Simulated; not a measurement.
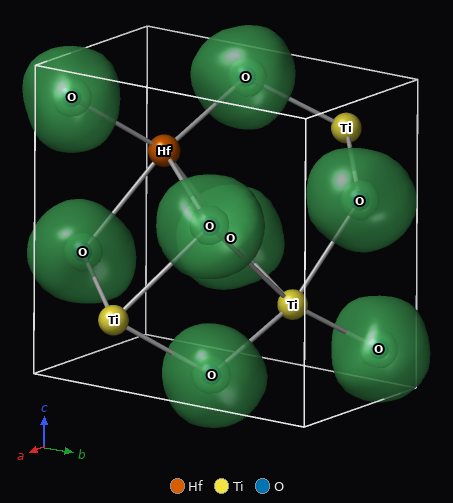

HfTi$_{3}$O$_{8}$. Isosurface of the electron localisation function at 0.65 (green), seen slightly off an axis. Core shells and regions of very low density are left out. Sticks mark near contacts.

Space group P1; a cell that goes back to a database of computed crystals (as listed there, or changed since), not necessarily the ambient phase; started from the monoclinic host prototype, which need not be the ambient phase; computed pressure about 6 GPa in this cell; computed without spin polarisation.

All numbers below come from an electronic-structure code, DFT, PBE, plane waves, PAW.

In a PAW calculation such maps are meaningful between the atoms, not at the nuclei.

Question: What do the ELF domains correspond to?

Answer: The ELF exceeds this value in eight regions wrapped around O (the valence shell of each), counted in one cell of 12 atoms. Regions shared between cells count once. Along the contacts the grid gives the following. Ti–O (1.83 Å): the ELF peaks at about 0.80 in the valence shell of O, 0.6 Å from its nucleus, and is about 0.25 at the midpoint; no shared electron pair shows on this line. Hf–O (2.04 Å): the ELF peaks at about 0.85 in the valence shell of O, 0.6 Å from its nucleus, and drops to about 0.20 between the two atoms: no localised pair shows between them.

Timing: the PBE band structure behind this (12 atoms in its input) took 7 s of wall time on one NVIDIA H100 GPU, with 2 threads of AMD EPYC 7R13 (Zen 3). The machine was shared, and the program was a development build.
